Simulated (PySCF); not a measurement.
# C5H5B: electronic excitations at several levels of theory, part 2 of 2

PySCF 2.14.0. Atoms count from 0. Earlier steps stand in the parts before.

## 9. Ultraviolet spectrum: wB97X-D/def2-SVPD

Job settings and geometry (Å):

```
{"job": {"kind": "uv", "xc": "wB97X-D", "basis": "def2-SVPD", "ip": true}, "charge": 0, "multiplicity": 1}
B     -2.703607     0.681006     2.515487
C     -1.646788     0.419653     1.487153
C     -0.775872     0.205552     0.641573
C      0.186259    -0.030919    -0.293016
C      1.048924    -0.242200    -1.131168
C      2.067862    -0.495398    -2.126238
H     -2.805410     1.776723     3.014061
H     -3.456569    -0.203293     2.848791
H      2.596396    -1.438863    -1.916405
H      1.614458    -0.582634    -3.126707
H      2.810521     0.317286    -2.158945
```

Level: TDDFT wB97X-D/def2-SVPD, vertical, gas phase, core orbitals frozen in the response.

Log:

```text
coarse grid: 9616 points
cycle   1  E = -217.9545028907  dE =  7.813e-01  |g| = 2.830e-01  |ddm| = 2.326e+01
cycle   2  E = -217.9659940983  dE = -1.149e-02  |g| = 2.514e-01  |ddm| = 2.469e+00
cycle   3  E = -217.9811327378  dE = -1.514e-02  |g| = 7.783e-02  |ddm| = 9.044e-01
cycle   4  E = -217.9829284152  dE = -1.796e-03  |g| = 1.998e-02  |ddm| = 3.803e-01
cycle   5  E = -217.9830660080  dE = -1.376e-04  |g| = 3.112e-03  |ddm| = 2.062e-01
cycle   6  E = -217.9830721949  dE = -6.187e-06  |g| = 1.945e-03  |ddm| = 3.803e-02
final grid: 94112 points
cycle   7  E = -218.0204034279  dE = -6.166e-05  |g| = 4.022e-03  |ddm| = 7.777e-01
cycle   8  E = -218.0204028021  dE =  6.258e-07  |g| = 4.468e-03  |ddm| = 3.962e-02
cycle   9  E = -218.0204072690  dE = -4.467e-06  |g| = 9.779e-04  |ddm| = 1.471e-02
cycle  10  E = -218.0204075208  dE = -2.518e-07  |g| = 2.683e-04  |ddm| = 7.965e-03
cycle  11  E = -218.0204075448  dE = -2.401e-08  |g| = 7.910e-05  |ddm| = 2.284e-03
cycle  12  E = -218.0204075472  dE = -2.377e-09  |g| = 4.728e-05  |ddm| = 4.359e-04
cycle  13  E = -218.0204075482  dE = -1.036e-09  |g| = 1.221e-05  |ddm| = 2.195e-04
cycle  14  E = -218.0204075484  dE = -1.946e-10  |g| = 4.632e-06  |ddm| = 1.315e-04
converged SCF energy = -218.0204075484

Static polarisability (au): isotropic 90.003, principal 48.019 51.785 170.205

Singlet excitations
state   eV       nm        f      main configurations
  1   3.0615    405.0   0.00002   H->L 0.96
  2   4.1996    295.2   0.08529   H-1->L 0.69, H->L+1 0.27
  3   5.1394    241.2   0.00006   H-1->L+1 0.95
  4   5.5897    221.8   0.00013   H-2->L 0.70, H->L+4 0.23
  5   6.4040    193.6   1.18914   H->L+1 0.43, H-1->L 0.19, H-1->L+4 0.18
  6   6.5433    189.5   0.00006   H-4->L 0.84
  7   6.8573    180.8   0.00032   H->L+2 0.83, H->L+5 0.13
  8   6.8635    180.6   0.51244   H-3->L 0.58, H-2->L+1 0.12, H->L+1 0.11
  9   6.9511    178.4   0.00004   H->L+4 0.68, H-2->L 0.21
 10   7.1359    173.7   0.01201   H-5->L 0.94

Triplet excitations (Tamm-Dancoff, eV): 2.8659 3.0954 3.9653 4.8525
Vertical ionisation energy (delta-SCF) = 8.9825 eV
Vertical electron affinity (delta-SCF) = 0.7596 eV
```

It took 39 s on 1 thread of Intel Xeon 6975P-C, shared host; peak memory 0.78 GiB.

This run: HOMO -8.77 eV, LUMO -0.80 eV; lowest singlet 3.06 eV.

## 10. Ultraviolet spectrum: LC-wPBE/def2-SVPD

Same as in step 9 but for these lines:

```diff
@@ -1,2 +1,2 @@
-{"job": {"kind": "uv", "xc": "wB97X-D", "basis": "def2-SVPD", "ip": true}, "charge": 0, "multiplicity": 1}
+{"job": {"kind": "uv", "xc": "LC-wPBE", "basis": "def2-SVPD", "ip": true}, "charge": 0, "multiplicity": 1}
 B     -2.703607     0.681006     2.515487
```

Level: TDDFT LC-wPBE/def2-SVPD, vertical, gas phase, core orbitals frozen in the response.

Log:

```text
coarse grid: 9616 points
cycle   1  E = -217.8423947927  dE =  8.806e-01  |g| = 3.057e-01  |ddm| = 2.197e+01
cycle   2  E = -217.8654056715  dE = -2.301e-02  |g| = 2.347e-01  |ddm| = 3.183e+00
cycle   3  E = -217.8781802084  dE = -1.277e-02  |g| = 7.874e-02  |ddm| = 1.201e+00
cycle   4  E = -217.8802041468  dE = -2.024e-03  |g| = 1.796e-02  |ddm| = 6.214e-01
cycle   5  E = -217.8803198581  dE = -1.157e-04  |g| = 4.187e-03  |ddm| = 1.293e-01
cycle   6  E = -217.8803311824  dE = -1.132e-05  |g| = 2.397e-03  |ddm| = 7.672e-02
cycle   7  E = -217.8803331100  dE = -1.928e-06  |g| = 1.336e-03  |ddm| = 1.613e-02
final grid: 94112 points
cycle   8  E = -217.9222189153  dE = -1.442e-05  |g| = 2.980e-03  |ddm| = 3.271e-01
cycle   9  E = -217.9222188043  dE =  1.109e-07  |g| = 3.164e-03  |ddm| = 8.534e-02
cycle  10  E = -217.9222211035  dE = -2.299e-06  |g| = 5.813e-04  |ddm| = 9.035e-03
cycle  11  E = -217.9222212166  dE = -1.131e-07  |g| = 1.230e-04  |ddm| = 3.640e-03
cycle  12  E = -217.9222212047  dE =  1.188e-08  |g| = 5.939e-05  |ddm| = 1.125e-03
cycle  13  E = -217.9222212086  dE = -3.957e-09  |g| = 3.841e-05  |ddm| = 5.661e-04
cycle  14  E = -217.9222212107  dE = -2.054e-09  |g| = 1.936e-05  |ddm| = 2.470e-04
cycle  15  E = -217.9222212113  dE = -6.524e-10  |g| = 4.608e-06  |ddm| = 3.259e-04
converged SCF energy = -217.9222212113

Static polarisability (au): isotropic 85.950, principal 46.346 50.038 161.466

Singlet excitations
state   eV       nm        f      main configurations
  1   3.1570    392.7   0.00002   H->L 0.93
  2   4.3271    286.5   0.08319   H-1->L 0.66, H->L+1 0.27
  3   5.2196    237.5   0.00006   H-1->L+1 0.92
  4   5.7017    217.5   0.00014   H-2->L 0.62, H->L+4 0.26
  5   6.6146    187.4   1.03109   H->L+1 0.38, H-3->L 0.17, H-1->L 0.17
  6   6.6796    185.6   0.00006   H-4->L 0.76, H-2->L+4 0.12
  7   7.1535    173.3   0.01189   H-5->L 0.91
  8   7.2042    172.1   0.92175   H-3->L 0.39, H->L+1 0.19, H-1->L 0.13
  9   7.2777    170.4   0.00033   H->L+2 0.69, H->L+5 0.18
 10   7.5723    163.7   0.00006   H->L+4 0.57, H-2->L 0.20, H-3->L+1 0.08

Triplet excitations (Tamm-Dancoff, eV): 2.8814 3.0208 3.8952 4.8144
Vertical ionisation energy (delta-SCF) = 9.1615 eV
Vertical electron affinity (delta-SCF) = 0.9305 eV
```

Run time: 59 s. Hardware: 1 thread of Intel Xeon 6975P-C, shared host; peak memory 0.75 GiB.

In short: HOMO -9.55 eV, LUMO -0.44 eV; lowest singlet 3.16 eV.

## 11. Ultraviolet spectrum: PBE0/6-31G*

Same as in step 10 but for these lines:

```diff
@@ -1,2 +1,2 @@
-{"job": {"kind": "uv", "xc": "LC-wPBE", "basis": "def2-SVPD", "ip": true}, "charge": 0, "multiplicity": 1}
+{"job": {"kind": "uv", "xc": "PBE0", "basis": "6-31G*"}, "charge": 0, "multiplicity": 1}
 B     -2.703607     0.681006     2.515487
```

With the program's defaults for keys left out, this is: TDDFT PBE0/6-31G*, vertical, gas phase, core orbitals frozen in the response.

Log:

```text
coarse grid: 9616 points
cycle   1  E = -217.9937560964  dE =  6.745e-01  |g| = 3.235e-01  |ddm| = 5.216e+00
cycle   2  E = -217.9706969769  dE =  2.306e-02  |g| = 4.238e-01  |ddm| = 9.236e-01
cycle   3  E = -218.0132869455  dE = -4.259e-02  |g| = 1.922e-01  |ddm| = 5.839e-01
cycle   4  E = -218.0245005475  dE = -1.121e-02  |g| = 2.586e-02  |ddm| = 2.571e-01
cycle   5  E = -218.0247231821  dE = -2.226e-04  |g| = 5.913e-03  |ddm| = 4.218e-02
cycle   6  E = -218.0247355412  dE = -1.236e-05  |g| = 1.688e-03  |ddm| = 9.926e-03
cycle   7  E = -218.0247361569  dE = -6.157e-07  |g| = 9.013e-04  |ddm| = 3.482e-03
final grid: 94112 points
cycle   8  E = -217.9770634285  dE = -1.805e-05  |g| = 5.420e-03  |ddm| = 4.989e-02
cycle   9  E = -217.9770581888  dE =  5.240e-06  |g| = 7.225e-03  |ddm| = 2.114e-02
cycle  10  E = -217.9770699427  dE = -1.175e-05  |g| = 2.656e-03  |ddm| = 1.011e-02
cycle  11  E = -217.9770718837  dE = -1.941e-06  |g| = 2.141e-04  |ddm| = 2.644e-03
cycle  12  E = -217.9770718948  dE = -1.111e-08  |g| = 7.779e-05  |ddm| = 6.004e-04
cycle  13  E = -217.9770718954  dE = -5.370e-10  |g| = 6.600e-05  |ddm| = 1.427e-04
cycle  14  E = -217.9770718967  dE = -1.370e-09  |g| = 1.383e-05  |ddm| = 7.745e-05
cycle  15  E = -217.9770718968  dE = -5.718e-11  |g| = 3.299e-06  |ddm| = 1.871e-05
converged SCF energy = -217.9770718968

Static polarisability (au): isotropic 77.774, principal 29.758 35.937 167.626

Singlet excitations
state   eV       nm        f      main configurations
  1   2.9121    425.8   0.00004   H->L 0.99
  2   4.1211    300.9   0.10054   H-1->L 0.73, H->L+1 0.26
  3   5.1439    241.0   0.00009   H-1->L+1 0.93
  4   5.4330    228.2   0.00020   H-2->L 0.85
  5   6.2823    197.4   0.00022   H->L+2 0.83
  6   6.2946    197.0   1.24302   H->L+1 0.49, H-1->L+2 0.25, H-1->L 0.21
  7   6.3607    194.9   0.00000   H-4->L 0.88
  8   6.4982    190.8   0.02014   H-3->L 0.82, H-2->L+1 0.12
  9   6.9730    177.8   0.00751   H-5->L 0.98
 10   7.5372    164.5   0.00024   H-3->L+1 0.95

Triplet excitations (Tamm-Dancoff, eV): 2.6502 2.8650 3.7938 4.7282
```

Wall time 5.3 s (1 thread of Intel Xeon 6975P-C, shared host); peak memory 0.51 GiB.

This run: HOMO -6.79 eV, LUMO -2.28 eV; lowest singlet 2.91 eV.

## 12. Ultraviolet spectrum: PBE0/def2-SVP

Same as in step 11 but for these lines:

```diff
@@ -1,2 +1,2 @@
-{"job": {"kind": "uv", "xc": "PBE0", "basis": "6-31G*"}, "charge": 0, "multiplicity": 1}
+{"job": {"kind": "uv", "xc": "PBE0", "basis": "def2-SVP"}, "charge": 0, "multiplicity": 1}
 B     -2.703607     0.681006     2.515487
```

Level: TDDFT PBE0/def2-SVP, vertical, gas phase, core orbitals frozen in the response.

Log:

```text
coarse grid: 9616 points
cycle   1  E = -217.7591953893  dE =  6.293e-01  |g| = 3.013e-01  |ddm| = 4.008e+00
cycle   2  E = -217.7324995648  dE =  2.670e-02  |g| = 4.234e-01  |ddm| = 8.291e-01
cycle   3  E = -217.7773374152  dE = -4.484e-02  |g| = 1.705e-01  |ddm| = 5.390e-01
cycle   4  E = -217.7861260131  dE = -8.789e-03  |g| = 2.643e-02  |ddm| = 1.797e-01
cycle   5  E = -217.7863609001  dE = -2.349e-04  |g| = 5.326e-03  |ddm| = 3.846e-02
cycle   6  E = -217.7863717480  dE = -1.085e-05  |g| = 1.226e-03  |ddm| = 9.144e-03
cycle   7  E = -217.7863721702  dE = -4.222e-07  |g| = 4.293e-04  |ddm| = 1.648e-03
final grid: 94112 points
cycle   8  E = -217.8227360515  dE = -1.806e-05  |g| = 4.651e-03  |ddm| = 2.690e-02
cycle   9  E = -217.8227358829  dE =  1.685e-07  |g| = 4.797e-03  |ddm| = 1.082e-02
cycle  10  E = -217.8227414835  dE = -5.601e-06  |g| = 1.852e-03  |ddm| = 5.685e-03
cycle  11  E = -217.8227425247  dE = -1.041e-06  |g| = 2.045e-04  |ddm| = 1.836e-03
cycle  12  E = -217.8227425357  dE = -1.101e-08  |g| = 5.187e-05  |ddm| = 2.633e-04
cycle  13  E = -217.8227425360  dE = -3.206e-10  |g| = 4.721e-05  |ddm| = 8.565e-05
cycle  14  E = -217.8227425366  dE = -6.011e-10  |g| = 1.413e-05  |ddm| = 4.708e-05
converged SCF energy = -217.8227425366

Static polarisability (au): isotropic 81.685, principal 33.926 39.465 171.665

Singlet excitations
state   eV       nm        f      main configurations
  1   2.9026    427.1   0.00003   H->L 0.99
  2   4.1105    301.6   0.10419   H-1->L 0.74, H->L+1 0.25
  3   5.1464    240.9   0.00007   H-1->L+1 0.89
  4   5.3804    230.4   0.00020   H-2->L 0.82, H-1->L+1 0.10
  5   6.2057    199.8   0.00020   H->L+2 0.83
  6   6.2265    199.1   1.24320   H->L+1 0.50, H-1->L+2 0.26, H-1->L 0.21
  7   6.3055    196.6   0.00000   H-4->L 0.88
  8   6.4892    191.1   0.01192   H-3->L 0.82, H-2->L+1 0.12
  9   6.8632    180.7   0.00897   H-5->L 0.98
 10   7.5447    164.3   0.00024   H-3->L+1 0.94

Triplet excitations (Tamm-Dancoff, eV): 2.6407 2.8844 3.8032 4.7143
```

Wall time 6.1 s (1 thread of Intel Xeon 6975P-C, shared host); peak memory 0.54 GiB.

Key values: HOMO -7.00 eV, LUMO -2.51 eV; lowest singlet 2.90 eV.

## 13. Side by side: electronic excitations

Excitations and ground-state properties, with basis size and wall time:

| run | lowest singlet (eV) | brightest (eV) | f | gap (eV) | α (Å³) | μ (D) | functions | time |
| --- | --- | --- | --- | --- | --- | --- | --- | --- |
| LDA/def2-SVPD | 2.57 | 6.05 | 0.780 | 2.50 | 14.64 | 3.56 | 160 | 28 s |
| PBE/def2-SVPD | 2.65 | 6.05 | 0.695 | 2.60 | 14.41 | 3.46 | 160 | 41 s |
| B3LYP/def2-SVPD | 2.86 | 6.05 | 1.155 | 4.12 | 13.82 | 3.17 | 160 | 35 s |
| PBE0/def2-SVPD | 2.90 | 6.18 | 1.290 | 4.48 | 13.65 | 3.16 | 160 | 33 s |
| BHandHLYP/def2-SVPD | 3.06 | 6.45 | 1.186 | 6.42 | 13.08 | 2.88 | 160 | 37 s |
| CAM-B3LYP/def2-SVPD | 3.00 | 6.36 | 1.199 | 6.76 | 13.31 | 2.96 | 160 | 40 s |
| wB97X-D/def2-SVPD | 3.06 | 6.40 | 1.189 | 7.97 | 13.34 | 2.92 | 160 | 39 s |
| LC-wPBE/def2-SVPD | 3.16 | 6.61 | 1.031 | 9.11 | 12.74 | 2.76 | 160 | 59 s |
| PBE0/6-31G* | 2.91 | 6.29 | 1.243 | 4.51 | 11.52 | 3.19 | 94 | 5.3 s |
| PBE0/def2-SVP | 2.90 | 6.23 | 1.243 | 4.49 | 12.10 | 3.18 | 109 | 6.1 s |

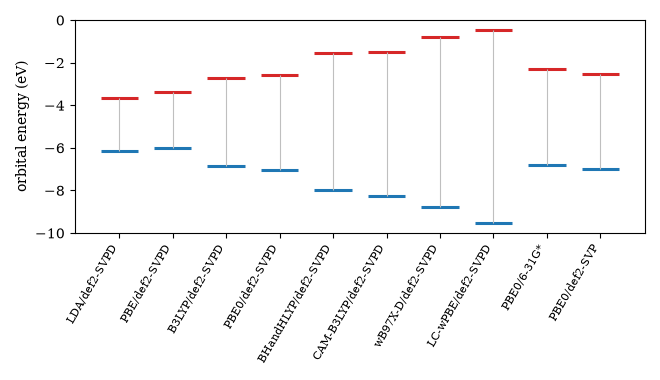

HOMO (blue) and LUMO (red) run by run.

## 14. Outcome

The summary covers parts 1 to 2.

| quantity | value |
| --- | --- |
| point group | C1 |
| rotational constants (main isotopes) | 93.52, 1.16, 1.15 GHz |
| lowest singlet (LDA/def2-SVPD) | 2.57 eV (483 nm), f = 0.000 |
| brightest single state of those computed | state 9, 6.05 eV, f = 0.780 |
| lowest triplet | 2.39 eV |
| vertical ionisation energy (ΔSCF) | 8.92 eV |
| vertical electron affinity (ΔSCF) | 1.05 eV |
| range of the lowest singlet | 2.57 to 3.16 eV |

Single values in the summary come from the first sound run of each kind (LDA/def2-SVPD), which need not be the best level. The start of the PBE0/def2-SVP relaxation was shaken at random by about 0.01 Å, so part of the energy gained, and of the first lengths quoted, undoes that. The optimisation took 7 steps and gained 0.189 eV; among the close pairs (by a distance rule), B0–H7 changed most, from 1.149 to 1.208 Å. No frequency check was run at this level, so the end point may be a saddle. The lowest singlet, at 2.57 eV, is HOMO→LUMO 1.00 and is dark; of the 10 states computed, the strongest absorption comes from state 9 at 6.05 eV. The lowest triplet lies 0.17 eV below the lowest singlet (triplets in Tamm-Dancoff, singlets in full TDDFT). ΔSCF puts the ionisation energy at 8.92 eV, 2.78 eV above −ε(HOMO). The lowest singlet runs from 2.57 eV (LDA/def2-SVPD) to 3.16 eV (LC-wPBE/def2-SVPD), while the orbital gap spans 2.50 to 9.11 eV. The lowest state need not be the same one in every run.
